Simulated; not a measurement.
**The honeycomb BP monolayer between two gates**

Wanted: Fermi level and gate voltage of the honeycomb BP monolayer as it is charged.

Program: an electronic-structure code. Level of theory: plane-wave DFT, PBE-D3(BJ), built-in PAW. Results are calculated unless marked as measured.

**1. The starting structure**

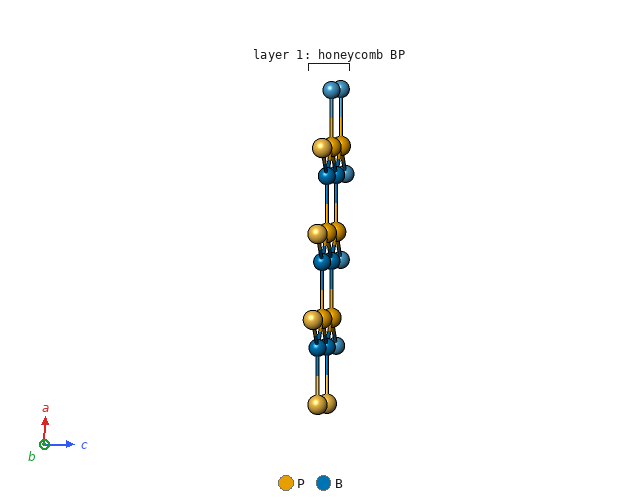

The cell as given, from the side, with the c axis across the page (phosphorus orange, boron blue). 3×2×1 cells are drawn. Some periodic images of atoms are drawn too.

The cell holds 2 atoms: 1 P and 1 B. Cell: a = 3.210 Å, b = 3.210 Å, c = 31.000 Å, α = 90.0°, β = 90.0°, γ = 120.0°. Vacuum lies along c.

**2. Relaxation**

The starting cell is a guess, so the in-plane lattice and the atoms are relaxed first, with the slab cut off from its images along the normal.

File input.yaml:

```yaml
crystal:
  lattice:
    - [3.21, 0.0, 0.0]
    - [-1.605, 2.7799415461, 0.0]
    - [0.0, 0.0, 31.0]
  atoms:
    - { symbol: P, position: [0.6666666667, 0.3333333333, 0.5] }
    - { symbol: B, position: [0.3333333333, 0.6666666667, 0.5] }
  periodic: [true, true, false]
kpoints:
  mp_grid: { grid: [12, 12, 1] }
hamiltonian:
  xc: pbe
  dispersion: d3bj
scf:
  occupations: { method: fermi_dirac, width: 0.05 }
  convergence: { dr2_threshold: 1.0e-09 }
relax:
  f_tol: 0.004
  max_steps: 90
  cell: {}
output:
  write_potential: true
  write_density: true
  volumetric_format: npy
```

On the command line:

```bash
$ dft run input.yaml --threads 4 --pin off --max-ram 8192MiB --backend cpu --events-out ev --progress --plain --runs-dir out
```

Numbers of over 12 decimals in the logs are rounded to 6 here.

The program printed:

```text
Warning: relax.cell: scf.convergence.dr2_threshold = 1e-9 eV is looser than the 2e-10 eV advised for a relaxation that steers and ends on the stress (1e-10 eV for each atom of the cell: 2). What an SCF threshold leaves in a stress goes as its square root, and in the free energy as the threshold itself, and one threshold admits the most on a small cell: [figures from the program's tests cut] Set scf.convergence.dr2_threshold to 2e-10 eV or tighter. The threshold is an SCF's pass mark: one that does not reach it within its budget of iterations ends unconverged, or closes short of it on a stop that the run arms, and scf.convergence.dr2_threshold's page says what that costs each kind of run
Engine: dft, aarch64-unknown-linux-gnu
Pseudopotentials: kind: paw
Pseudopotential: P, paw, valence charge 5, recommended cutoff 420 eV (normal), P.paw
Pseudopotential: B, paw, valence charge 3, recommended cutoff 420 eV (normal), B.paw
Functional definition: PBE
  parameter kappa = 0.804
  parameter beta = 0.066725
  exchange = pbe_x(kappa = kappa, mu = beta*pi^2/3)
  correlation = pbe_c(beta = beta)
Crystal: 2 atoms, lattice volume = 276.632 Å³
Basis set: ecut = 420 eV, 5479 PW (Γ), exchange–correlation on 48×48×432 points (8 copies of the dense FFT grid, shifted against one another)
Bands: 8, of which v1, the nominal top of the filled ones, is band 4 counted from 1 (3 counted from 0)
Symmetry: 12 space group operations
Space group: P-6m2 (ITA 187), of the structure as read, at distance tolerance 6.5e-5 Å
k-points: 19 of 144 (time reversal used)
Non-local potential: P, projectors of the file, l = 0: 2, l = 1: 2, l = 2: 2
Non-local potential: B, projectors of the file, l = 0: 2, l = 1: 2, l = 2: 1
PAW form: soft (Blöchl's): semilocal exchange-correlation on the pseudo side does not see the compensation charge
PAW one-centre angular grid: P, 110 points (default); XC on 64 Gauss nodes
PAW one-centre angular grid: B, 110 points (default); XC on 64 Gauss nodes
Initial density: superposition of atomic densities (neutral atoms: chi_scale 0, normalization atom), corrected by the library's trained network
Initial wavefunctions: pseudopotential atomic-orbital guess
Functional: x = pbe(κ = 0.804, μ = 0.219515), c = pbe(β = 0.066725)
SCF iter   1: F=—  HF=-911.938341 eV  |F-HF|=—  |Δ(HF+E_count)|=         —  Δρ=7.61e-4  dr2=1.72e-3  ethr=1.77e-3  ⟨swp⟩=10.5  Hψ=1955  notcnv=0
preconditioner: auto → none  [insulator: Δε(μ)=0.861 eV  Ē_g=11.220 eV  σ=0.050 eV  W_gap=1.00  n_scr=14 (ndim 8)  ℏωp=6.3 eV  f_vac=0.826  D(μ)=0.00/eV (n_scr^D=0)  ε∞_Penn≈1.3]
SCF iter   2: F=—  HF=-911.939594 eV  |F-HF|=—  |Δ(HF+E_count)|=   1.25e-3  Δρ=2.74e-4  dr2=1.95e-4  ethr=2.15e-5  ⟨swp⟩=3.5  Hψ=535  notcnv=0
SCF iter   3: F=—  HF=-911.939965 eV  |F-HF|=—  |Δ(HF+E_count)|=   3.70e-4  Δρ=1.14e-4  dr2=2.73e-5  ethr=2.44e-6  ⟨swp⟩=2.7  Hψ=287  notcnv=0
SCF iter   4: F=—  HF=-911.940043 eV  |F-HF|=—  |Δ(HF+E_count)|=   7.83e-5  Δρ=1.78e-5  dr2=1.01e-6  ethr=3.41e-7  ⟨swp⟩=3.1  Hψ=329  notcnv=0
SCF iter   5: F=—  HF=-911.940051 eV  |F-HF|=—  |Δ(HF+E_count)|=   7.99e-6  Δρ=9.60e-6  dr2=3.71e-7  ethr=1.26e-8  ⟨swp⟩=2.6  Hψ=320  notcnv=0
SCF iter   6: F=—  HF=-911.940051 eV  |F-HF|=—  |Δ(HF+E_count)|=   9.45e-8  Δρ=2.48e-6  dr2=2.23e-8  ethr=4.64e-9  ⟨swp⟩=2.7  Hψ=248  notcnv=0
SCF iter   7: F=—  HF=-911.940051 eV  |F-HF|=—  |Δ(HF+E_count)|=   1.62e-8  Δρ=5.31e-7  dr2=1.10e-9  ethr=2.78e-10  ⟨swp⟩=2.9  Hψ=252  notcnv=0
SCF iter   8: F=-911.940051 eV  HF=-911.940051 eV  |F-HF|=1.02e-11  |Δ(HF+E_count)|=  7.44e-10  Δρ=5.27e-8  dr2=7.18e-12  ethr=1.25e-11  ⟨swp⟩=10.5  Hψ=922  notcnv=0
SCF 1 converged in 8 iterations: F = -911.940051 eV  dr2 = 7.18e-12
  greatest PAW one-centre occupation: 0.776 electrons in one spin orbital (limit 2), on the P atom at site 0 (counted from 0), in its partial waves of l = 0
relax step   1: F+E_penalty+E_count = -911.94005072 eV  Δ(F+E_penalty+E_count) = +0.000e0 eV  max|allowed force component| = 1.758e-16 eV/Å  Δτ_max = 0.0000 Å  P = -0.243 N/m  Ω = 276.632 Å³  fix = [c, alpha, beta]  reactions: c -0.000 N/m  (8 SCF iters, accepted)
Crystal: 2 atoms, lattice volume = 276.304 Å³
Initial density: handed on by an earlier stage of this run
Initial wavefunctions: those handed on with the density
iter 1 solved again at ethr=4.27e-7 eV; its pass at ethr=3.10e-3 eV (dr2=3.41e-5 eV) is discarded
SCF iter   1: F=—  HF=-911.940211 eV  |F-HF|=—  |Δ(HF+E_count)|=         —  Δρ=9.11e-5  dr2=3.56e-5  ethr=4.27e-7  ⟨swp⟩=2.8  Hψ=1416  notcnv=0
preconditioner: auto → none  [insulator: Δε(μ)=0.887 eV  Ē_g=11.245 eV  σ=0.050 eV  W_gap=1.00  n_scr=14 (ndim 8)  ℏωp=6.3 eV  f_vac=0.832  D(μ)=0.00/eV (n_scr^D=0)  ε∞_Penn≈1.3]
SCF iter   2: F=—  HF=-911.940198 eV  |F-HF|=—  |Δ(HF+E_count)|=   1.28e-5  Δρ=2.64e-5  dr2=2.34e-6  ethr=4.27e-7  ⟨swp⟩=2.4  Hψ=238  notcnv=0
SCF iter   3: F=—  HF=-911.940197 eV  |F-HF|=—  |Δ(HF+E_count)|=   1.14e-6  Δρ=8.10e-6  dr2=1.57e-7  ethr=2.92e-8  ⟨swp⟩=2.9  Hψ=269  notcnv=0
SCF iter   4: F=—  HF=-911.940198 eV  |F-HF|=—  |Δ(HF+E_count)|=   1.22e-6  Δρ=3.02e-6  dr2=1.76e-8  ethr=1.96e-9  ⟨swp⟩=2.7  Hψ=254  notcnv=0
SCF iter   5: F=-911.940198 eV  HF=-911.940198 eV  |F-HF|=1.88e-10  |Δ(HF+E_count)|=  1.62e-10  Δρ=5.19e-7  dr2=6.57e-10  ethr=1.25e-11  ⟨swp⟩=10.3  Hψ=1157  notcnv=0
SCF 2 converged in 5 iterations: F = -911.940198 eV  dr2 = 6.57e-10
relax step   2: F+E_penalty+E_count = -911.94019787 eV  Δ(F+E_penalty+E_count) = -1.471e-4 eV  max|allowed force component| = 5.736e-16 eV/Å  Δτ_max = 0.0000 Å  P = -0.133 N/m  Ω = 276.304 Å³  energy of the carried Pulay correction = +2.296e-5 eV  fix = [c, alpha, beta]  reactions: c -0.000 N/m  (5 SCF iters, accepted)
Crystal: 2 atoms, lattice volume = 275.912 Å³
iter 1 solved again at ethr=6.18e-7 eV; its pass at ethr=3.10e-3 eV (dr2=4.94e-5 eV) is discarded
SCF iter   1: F=—  HF=-911.940300 eV  |F-HF|=—  |Δ(HF+E_count)|=         —  Δρ=1.10e-4  dr2=5.16e-5  ethr=6.18e-7  ⟨swp⟩=2.7  Hψ=1431  notcnv=0
preconditioner: auto → none  [insulator: Δε(μ)=0.884 eV  Ē_g=11.254 eV  σ=0.050 eV  W_gap=1.00  n_scr=14 (ndim 8)  ℏωp=6.3 eV  f_vac=0.832  D(μ)=0.00/eV (n_scr^D=0)  ε∞_Penn≈1.3]
SCF iter   2: F=—  HF=-911.940280 eV  |F-HF|=—  |Δ(HF+E_count)|=   1.98e-5  Δρ=3.19e-5  dr2=3.42e-6  ethr=6.18e-7  ⟨swp⟩=2.5  Hψ=251  notcnv=0
SCF iter   3: F=—  HF=-911.940278 eV  |F-HF|=—  |Δ(HF+E_count)|=   2.24e-6  Δρ=9.89e-6  dr2=2.32e-7  ethr=4.28e-8  ⟨swp⟩=2.8  Hψ=273  notcnv=0
SCF iter   4: F=—  HF=-911.940277 eV  |F-HF|=—  |Δ(HF+E_count)|=   9.28e-8  Δρ=3.65e-6  dr2=2.55e-8  ethr=2.90e-9  ⟨swp⟩=2.7  Hψ=249  notcnv=0
SCF iter   5: F=—  HF=-911.940277 eV  |F-HF|=—  |Δ(HF+E_count)|=  7.88e-10  Δρ=6.60e-7  dr2=1.08e-9  ethr=3.19e-10  ⟨swp⟩=2.7  Hψ=241  notcnv=0
SCF iter   6: F=-911.940277 eV  HF=-911.940277 eV  |F-HF|=1.25e-11  |Δ(HF+E_count)|=  3.60e-11  Δρ=5.11e-8  dr2=5.57e-12  ethr=1.25e-11  ⟨swp⟩=10.4  Hψ=915  notcnv=0
SCF 3 converged in 6 iterations: F = -911.940277 eV  dr2 = 5.57e-12
relax step   3: F+E_penalty+E_count = -911.94027744 eV  Δ(F+E_penalty+E_count) = -7.957e-5 eV  max|allowed force component| = 6.291e-16 eV/Å  Δτ_max = 0.0000 Å  P = +0.001 N/m  Ω = 275.912 Å³  energy of the carried Pulay correction = +5.046e-5 eV  fix = [c, alpha, beta]  reactions: c +0.000 N/m  (6 SCF iters, accepted)
Initial wavefunctions: pseudopotential atomic-orbital guess (no wavefunctions were taken with the density)
iter 1 solved again at ethr=1.43e-6 eV; its pass at ethr=3.10e-3 eV (dr2=1.14e-4 eV) is discarded
SCF iter   1: F=—  HF=-911.940225 eV  |F-HF|=—  |Δ(HF+E_count)|=         —  Δρ=2.10e-6  dr2=4.75e-9  ethr=1.43e-6  ⟨swp⟩=4.7  Hψ=2600  notcnv=0
eigensolver tolerance schedule: the retry pair's looser diagonalisation over-reported the residual by 24027.48 of it (diagonalisation noise at an unbounded share of the residual, at the tolerance the schedule requests for it); recorded, not acted on — ethr = c·dr2/N_el stays at c = 1.0e-1
preconditioner: auto → none  [insulator: Δε(μ)=0.889 eV  Ē_g=11.249 eV  σ=0.050 eV  W_gap=1.00  n_scr=14 (ndim 8)  ℏωp=6.3 eV  f_vac=0.832  D(μ)=0.00/eV (n_scr^D=0)  ε∞_Penn≈1.3]
SCF iter   2: F=—  HF=-911.940228 eV  |F-HF|=—  |Δ(HF+E_count)|=   3.88e-6  Δρ=1.47e-6  dr2=5.33e-9  ethr=5.94e-11  ⟨swp⟩=5.3  Hψ=447  notcnv=0
SCF iter   3: F=-911.940228 eV  HF=-911.940228 eV  |F-HF|=5.21e-10  |Δ(HF+E_count)|=  4.68e-10  Δρ=7.88e-7  dr2=7.92e-10  ethr=1.25e-11  ⟨swp⟩=12.9  Hψ=1403  notcnv=0
SCF 4 converged in 3 iterations: F = -911.940228 eV  dr2 = 7.92e-10
relax step   4: F+E_penalty+E_count = -911.94022841 eV  Δ(F+E_penalty+E_count) = +4.903e-5 eV  max|allowed force component| = 6.291e-16 eV/Å  Δτ_max = 0.0000 Å  P = -0.000 N/m  Ω = 275.912 Å³  fix = [c, alpha, beta]  reactions: c -0.000 N/m  stress off target by 2.51e-4 N/m on what of the cell is left free  SCF on the basis re-selected at this cell (its energy is not comparable with the rows above)  (3 SCF iters)
basis re-selected at this cell: Δ(F+E_penalty+E_count) = +4.903e-5 eV, ΔP = -0.001 N/m vs the last step (what re-selecting the basis moved, of the pressure what is left beyond the Pulay correction that the steps carried, after the strain that the cell walked since its last selection, with what the two solves' SCF thresholds leave and, on support functions, any second-order correction that the steps lacked; it is no m [...]
SCF converged after 3 iterations
Free energy (F): -911.940228 eV
Harris-Foulkes:  -911.940228 eV  (|F-HF|=5.21e-10)
Internal energy: -911.940225 eV  (E = F + TS)
E sigma→0 (E₀):  -911.940227 eV
Entropy (-TS):   -0.000004 eV (-0.002 meV/atom)
Fermi energy:    -4.666479 eV
--- Per-component energies (eV) ---
  E_band       = -89.149221
  E_kinetic    = 118.731302
  E_local      = -4715.637272  (includes V_loc(G=0)·N_el)
  E_nonlocal   = 45.992271
  E_hartree    = 2285.063429
  E_xc         = -93.093380
  E_vxc        = -98.026426  (∫ρ·V_xc dr)
  E_paw        = -648.107324  (= ΣΔE_a)
  E_vpaw       = -10.335991  (= ΣTr[D̂ρ^β])
  E_aug_tail   = 0.000000  (compensation charges beyond the density's cutoff)
  E_ewald      = 2095.367851
  E_disp       = -0.257103  (pairwise vdW)
  E_smearing   = -0.000004  (= −TS)
  E_closure    = 0.000000  (closes the sum)
  Σ components = -911.940228   (vs F -911.940228, Δ=0.00e0)
--- Forces (eV/Å), atoms counted from 1 ---
  atom   1  P      0.00000000     0.00000000     0.00000000
  atom   2  B      0.00000000     0.00000000     0.00000000
  max |Σ_I F_I| component: 1.55e-15 eV/Å
--- 2D stress c σ (N/m, compression-positive) ---
       -0.000251      -0.000000       0.000000
        0.000000      -0.000251      -0.000000
        0.000000      -0.000000      -0.000000
  P = ½ c Tr σ = -0.0003 N/m
--- Band table (eV; the first three rows and the last of 19) ---
  k-point 0: bands = ["-18.8296", "-9.2795", "-6.7701", "-6.7701", "-1.3642", "-0.4434", "-0.4434", "-0.2524"]
  k-point 1: bands = ["-18.7237", "-9.1643", "-7.3064", "-6.9752", "-1.2461", "-0.6274", "-0.1195", "-0.0129"]
  k-point 2: bands = ["-18.4087", "-8.8218", "-8.5709", "-7.4493", "-1.1492", "-0.7537", "0.2766", "0.7620"]
  k-point 18: bands = ["-15.3802", "-13.0384", "-11.4045", "-5.1110", "-4.2220", "1.2642", "2.1894", "3.3524"]
  the weakly bound empty levels are not read free of the cell's end (no_gap_told)
--- Relaxed structure (3 steps of the walk, 3 accepted, 1 SCFs on fresh bases) ---
  F+E_penalty+E_count = -911.94022841 eV   max|allowed force component| = 6.291e-16 eV/Å   (the final SCF, on the basis selected at the relaxed cell)
  cell:  # Å, volume = 275.9119 Å³
    - [3.205820, -2.3205858295726274e-19, 0]
    - [-1.602910, 2.776321, 0]
    - [0, 0, 31.0]
  atoms:
    - { symbol: P, position: [0.666667, 0.333333, 0.5] }
    - { symbol: B, position: [0.333333, 0.666667, 0.5] }
```

Elapsed: 5.6 s, on 4 threads of Arm Neoverse V1, shared host; peak memory 0.49 GiB; 20 s of CPU time.

Step by step:

```
step  energy less that of the first step (eV)  largest force component (eV/Å)  volume (Å³)
   1                                   0.0000                          0.0000       276.63
   2                                  -0.0001                          0.0000       276.30
   3                                  -0.0002                          0.0000       275.91
  4*                                  -0.0002                          0.0000       275.91
```

Relaxation steps marked * repeat the geometry before them on a plane-wave basis chosen anew for their cell, so energy and pressure can jump there.

Forces are held to the 12 operations that the run works with; a distortion that breaks them can't arise in this run.

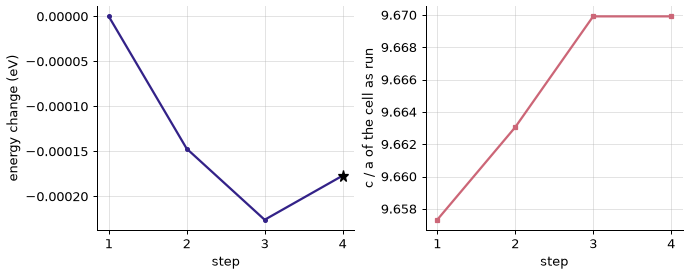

Energy and cell shape along the relaxation. Stars mark steps on a basis chosen anew.

```
cell as run  before  after  change
      a (Å)   3.210  3.206  -0.1 %
      b (Å)   3.210  3.206  -0.1 %
```

Final coordinates:

```xyz
2
Lattice="3.2058 0.0000 0.0000 -1.6029 2.7763 0.0000 0.0000 0.0000 31.0000" Properties=species:S:1:pos:R:3
P     1.6029    0.9254   15.5000
B     0.0000    1.8509   15.5000
```

The lattice constant a goes from 3.210 to 3.206 Å.

(Continued in part 2 of 3.)

[Logs are printed without paths, hosts, clocks, repeated set-up lines and the standing remarks that a program may print on its own settings, such as how far it seeks lower states.]

[Hosts, paths, dates, database ids (printed as entryN), source tags and the programs' standing remarks are cut or masked in the printed files.]

[Maps of the electrostatic potential energy from the program leave out the sawtooth potential of an applied field or a dipole correction, so their vacuum need not be flat; planar profiles and work functions include it.]
